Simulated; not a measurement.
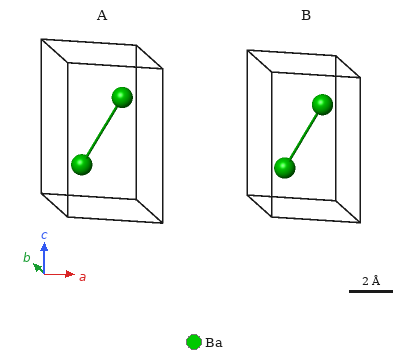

Two geometries of crystalline Ba (built on the hcp_194 type), drawn at one scale. One is the start of a relaxation, the other its converged end. The picture is a ball-and-stick view of the cell of the calculation, seen slightly off an axis.

These are results of an electronic-structure code, DFT PBEsol, scalar-relativistic, plane waves, PAW, not measurements. Settings: plane-wave cutoff 420 eV; k-point mesh 12 × 12 × 6; occupations gaussian; smearing width 0.1 eV; no spin polarisation; cell and atoms relaxed; force threshold 0.01 eV/Å; at most 80 steps.

Q: Which of the two is the end point?

A: Structure B is the relaxed one. Case: hcp type (P6_3/mmc, No. 194). After 4 accepted moves (5 points after the start) the energy has fallen by 0.121 eV per cell of the calculation. All forces vanish by symmetry, so only the cell relaxes. The pressure goes from −1.32 to 0.00 GPa. The SCF was repeated once at an unchanged geometry on a basis and grid sized afresh for the cell, which shifted the energy by 0.1 meV per cell of the calculation at most. No atom moves by more than 0.005 Å relative to the cell. Cell: a = b 4.655 → 4.337 Å (−6.8 %), c 7.556 → 7.100 Å (−6.0 %). Volume −18.4 %. Near-neighbour distances that change, for instance: Ba–Ba 4.655 → 4.337 Å, Ba–Ba 4.636 → 4.345 Å. The space group stays P6_3/mmc (No. 194).

Cost: the PBEsol cell relaxation behind this (2 atoms in its input) took 33 s of wall time on one thread (processor not recorded). The program was a development build.
